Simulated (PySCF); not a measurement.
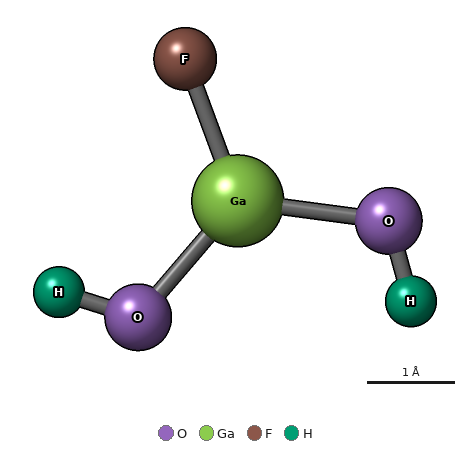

*The input geometry (ball-and-stick view, seen on its broad side). Sticks mark near contacts.*

Bond lengths as drawn: F–Ga 1.74 Å, Ga–O 1.76 to 1.77 Å and H–O 0.96 Å.

# Run report: GaH2O2F, property calculation

- system: GaH2O2F
- method: HF/cc-pV(T+d)Z, RHF (PySCF 2.14.0)

The geometry comes from this level: PBE0-D4/def2-TZVP.

## The input (input.py)
```python
# [OH][Ga]([OH])[F]
import numpy
from pyscf import gto, scf, lo

molecule = gto.Mole()
molecule.atom = '''
O     -0.297200     1.351000    -0.574800
Ga    -0.068200    -0.342400    -0.117600
O      0.794400    -0.842300     1.335300
F     -0.722600    -1.588800    -1.144800
H     -0.788800     1.459000    -1.392800
H      1.124200    -0.100400     1.848500
'''
molecule.spin = 0
molecule.basis = 'cc-pv(t+d)z'
molecule.max_memory = 1860
molecule.verbose = 3
molecule.build()

hf = scf.RHF(molecule)
hf.conv_tol = 1e-10
hf.kernel()
if not hf.converged:
    hf = hf.newton().run(hf.mo_coeff, hf.mo_occ)

e_tot = hf.e_tot
print('E = %.10f Eh' % e_tot)
hf.analyze()
quad = hf.quad_moment()
occ = hf.mo_coeff[:, hf.mo_occ > 0]
iaos = lo.vec_lowdin(lo.iao.iao(molecule, occ), hf.get_ovlp())
c = iaos.T @ hf.get_ovlp() @ occ
pop_iao, q_iao = scf.hf.mulliken_pop(lo.iao.reference_mol(molecule), (c * hf.mo_occ[hf.mo_occ > 0]) @ c.T, numpy.eye(c.shape[0]), verbose=0)
print('IAO charges', numpy.round(q_iao, 4))
```

Run as:
```bash
OMP_NUM_THREADS=1 python input.py
```

## The program's output
```
converged SCF energy = -2173.82555804294
E = -2173.8255580429 Eh
**** MO energy ****
MO #1   energy= -378.836947388462  occ= 2
MO #2   energy= -48.1862671138263  occ= 2
MO #3   energy= -42.5167912049327  occ= 2
MO #4   energy= -42.5123955659412  occ= 2
MO #5   energy= -42.5117478675623  occ= 2
MO #6   energy= -26.2512583486122  occ= 2
MO #7   energy= -20.5664593224011  occ= 2
MO #8   energy= -20.5650114302755  occ= 2
MO #9   energy= -6.42895862978399  occ= 2
MO #10  energy= -4.52809725989988  occ= 2
MO #11  energy= -4.52113192578523  occ= 2
MO #12  energy= -4.51998261231184  occ= 2
MO #13  energy= -1.53458678615917  occ= 2
MO #14  energy= -1.34487530486477  occ= 2
MO #15  energy= -1.33828273948162  occ= 2
MO #16  energy= -1.24090117801113  occ= 2
MO #17  energy= -1.2397079764614   occ= 2
MO #18  energy= -1.23474912915553  occ= 2
MO #19  energy= -1.21900514495261  occ= 2
MO #20  energy= -1.21612830967624  occ= 2
MO #21  energy= -0.705516138589203 occ= 2
MO #22  energy= -0.674130921863796 occ= 2
MO #23  energy= -0.640785221915294 occ= 2
MO #24  energy= -0.613359595481012 occ= 2
MO #25  energy= -0.61046618951571  occ= 2
MO #26  energy= -0.548591698291441 occ= 2
MO #27  energy= -0.524461197922019 occ= 2
MO #28  energy= -0.522826810733782 occ= 2
MO #29  energy= -0.505111582406078 occ= 2
MO #30  energy= 0.062336328252405  occ= 0
MO #31  energy= 0.095119058370134  occ= 0
MO #32  energy= 0.146920236253083  occ= 0
MO #33  energy= 0.16331587422332   occ= 0
MO #34  energy= 0.209805940898407  occ= 0
MO #35  energy= 0.229341138466118  occ= 0
MO #36  energy= 0.270429797930984  occ= 0
MO #37  energy= 0.303124385081238  occ= 0
MO #38  energy= 0.350268129477692  occ= 0
MO #39  energy= 0.371585723049214  occ= 0
MO #40  energy= 0.383265020398933  occ= 0
MO #41  energy= 0.406449645761645  occ= 0
MO #42  energy= 0.419904169222685  occ= 0
MO #43  energy= 0.538332300585006  occ= 0
MO #44  energy= 0.575386806118583  occ= 0
MO #45  energy= 0.627405117021226  occ= 0
MO #46  energy= 0.649568709107012  occ= 0
MO #47  energy= 0.791865293383168  occ= 0
MO #48  energy= 0.821200898891164  occ= 0
MO #49  energy= 0.832316686687953  occ= 0
MO #50  energy= 0.840363303662214  occ= 0
MO #51  energy= 0.852963173157073  occ= 0
MO #52  energy= 0.865504325169031  occ= 0
MO #53  energy= 0.939716678851642  occ= 0
MO #54  energy= 0.944333889112414  occ= 0
MO #55  energy= 0.951106721911149  occ= 0
MO #56  energy= 0.991643786889812  occ= 0
MO #57  energy= 1.07084624006716   occ= 0
MO #58  energy= 1.10833854937258   occ= 0
MO #59  energy= 1.1145988008277    occ= 0
MO #60  energy= 1.11805055629137   occ= 0
MO #61  energy= 1.14323918024449   occ= 0
MO #62  energy= 1.1491177755528    occ= 0
MO #63  energy= 1.16312710895378   occ= 0
MO #64  energy= 1.18110224601697   occ= 0
MO #65  energy= 1.18910295697121   occ= 0
MO #66  energy= 1.21558207891568   occ= 0
MO #67  energy= 1.23271288641863   occ= 0
MO #68  energy= 1.28190437924282   occ= 0
MO #69  energy= 1.41341687781578   occ= 0
MO #70  energy= 1.45971003721585   occ= 0
MO #71  energy= 1.47003817701713   occ= 0
MO #72  energy= 1.5000687679445    occ= 0
MO #73  energy= 1.55091581538435   occ= 0
MO #74  energy= 1.65832633821766   occ= 0
MO #75  energy= 1.68252572000352   occ= 0
MO #76  energy= 1.91046797277711   occ= 0
MO #77  energy= 2.01188703786295   occ= 0
MO #78  energy= 2.08417717870893   occ= 0
MO #79  energy= 2.14648063267325   occ= 0
MO #80  energy= 2.15382381880165   occ= 0
MO #81  energy= 2.20557075641734   occ= 0
MO #82  energy= 2.21004040994455   occ= 0
MO #83  energy= 2.3041953414656    occ= 0
MO #84  energy= 2.31959289021709   occ= 0
MO #85  energy= 2.32978633609555   occ= 0
MO #86  energy= 2.40433570745336   occ= 0
MO #87  energy= 2.41881135284101   occ= 0
MO #88  energy= 2.43611086075932   occ= 0
MO #89  energy= 2.48304032829371   occ= 0
MO #90  energy= 2.59043538576905   occ= 0
MO #91  energy= 2.62970669475003   occ= 0
MO #92  energy= 2.70666672056348   occ= 0
MO #93  energy= 2.71067420554261   occ= 0
MO #94  energy= 2.8722214692142    occ= 0
MO #95  energy= 3.00299070456067   occ= 0
MO #96  energy= 3.09248423693721   occ= 0
MO #97  energy= 3.18602471165016   occ= 0
MO #98  energy= 3.52558500618225   occ= 0
MO #99  energy= 3.54752109400948   occ= 0
MO #100 energy= 3.56682501304264   occ= 0
MO #101 energy= 3.59230585822691   occ= 0
MO #102 energy= 3.81724198921226   occ= 0
MO #103 energy= 3.85746309599018   occ= 0
MO #104 energy= 4.0698937865923    occ= 0
MO #105 energy= 4.09162824351808   occ= 0
MO #106 energy= 4.09690962959682   occ= 0
MO #107 energy= 4.0973745269142    occ= 0
MO #108 energy= 4.15705389439598   occ= 0
MO #109 energy= 4.16703408114911   occ= 0
MO #110 energy= 4.25566727968251   occ= 0
MO #111 energy= 4.37057729537555   occ= 0
MO #112 energy= 4.51333345724469   occ= 0
MO #113 energy= 4.53405749772682   occ= 0
MO #114 energy= 4.7189125660756    occ= 0
MO #115 energy= 4.80125630828032   occ= 0
MO #116 energy= 4.90631005998721   occ= 0
MO #117 energy= 4.9542664444876    occ= 0
MO #118 energy= 5.22828557173333   occ= 0
MO #119 energy= 5.27480341491581   occ= 0
MO #120 energy= 5.32070251740817   occ= 0
MO #121 energy= 5.40371362672875   occ= 0
MO #122 energy= 5.49624925878083   occ= 0
MO #123 energy= 5.61143779270965   occ= 0
MO #124 energy= 5.63151143524515   occ= 0
MO #125 energy= 5.63794783500672   occ= 0
MO #126 energy= 5.6423055806709    occ= 0
MO #127 energy= 5.85739858539579   occ= 0
MO #128 energy= 5.87993681669479   occ= 0
MO #129 energy= 5.88594212883572   occ= 0
MO #130 energy= 5.89490191728898   occ= 0
MO #131 energy= 6.8967470214756    occ= 0
MO #132 energy= 6.92604077224585   occ= 0
MO #133 energy= 6.98350986277806   occ= 0
MO #134 energy= 6.99227740234823   occ= 0
MO #135 energy= 7.00128326065609   occ= 0
MO #136 energy= 7.01848840897395   occ= 0
MO #137 energy= 7.03107591956355   occ= 0
MO #138 energy= 7.0444074058737    occ= 0
MO #139 energy= 7.10227128232801   occ= 0
MO #140 energy= 7.11483163352902   occ= 0
MO #141 energy= 7.16729183303996   occ= 0
MO #142 energy= 7.22446520907881   occ= 0
MO #143 energy= 7.42444094769068   occ= 0
MO #144 energy= 7.43097234945032   occ= 0
MO #145 energy= 7.43707164775759   occ= 0
MO #146 energy= 7.43773993688134   occ= 0
MO #147 energy= 7.44150949143503   occ= 0
MO #148 energy= 7.44172659983436   occ= 0
MO #149 energy= 7.46480107270772   occ= 0
MO #150 energy= 7.48529640988448   occ= 0
MO #151 energy= 7.52731451980927   occ= 0
MO #152 energy= 7.72390044850325   occ= 0
MO #153 energy= 7.772121906259     occ= 0
MO #154 energy= 8.93813629579078   occ= 0
MO #155 energy= 8.95772387111032   occ= 0
MO #156 energy= 9.14130299111824   occ= 0
MO #157 energy= 9.25587439213145   occ= 0
MO #158 energy= 9.2619870295333    occ= 0
MO #159 energy= 11.5672890405285   occ= 0
MO #160 energy= 11.756260065619    occ= 0
MO #161 energy= 12.1191513373584   occ= 0
 ** Mulliken atomic charges  **
charge of    0O =     -0.78158
charge of    1Ga =      1.42096
charge of    2O =     -0.76859
charge of    3F =     -0.56961
charge of    4H =      0.34974
charge of    5H =      0.34908
Dipole moment(X, Y, Z, Debye):  0.10927,  2.00392,  0.09146
Traceless quadrupole moment (Debye*A):

IAO charges [-0.8478  1.5491 -0.8354 -0.6079  0.3714  0.3707]
```

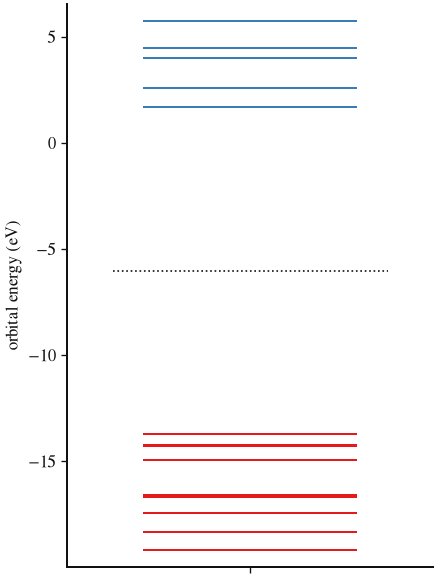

*Orbital energies near the frontier; the dotted line parts filled from empty levels, and levels within 0.02 eV of each other stand side by side.*

Highest filled −13.74 eV, lowest empty 1.70 eV, 15.44 eV apart.

## Results in brief

| quantity | value |
| --- | --- |
| outcome | converged |
| total energy | −2173.825558 hartree |
| basis functions | 161 |
| HOMO | −13.74 eV |
| LUMO | 1.70 eV |
| dipole moment | 2.01 D |
| hardware | 1 thread of Arm Neoverse V2, 24 GiB of memory available, shared host |
| wall time | 11 s |
| peak memory | 0.78 GiB |
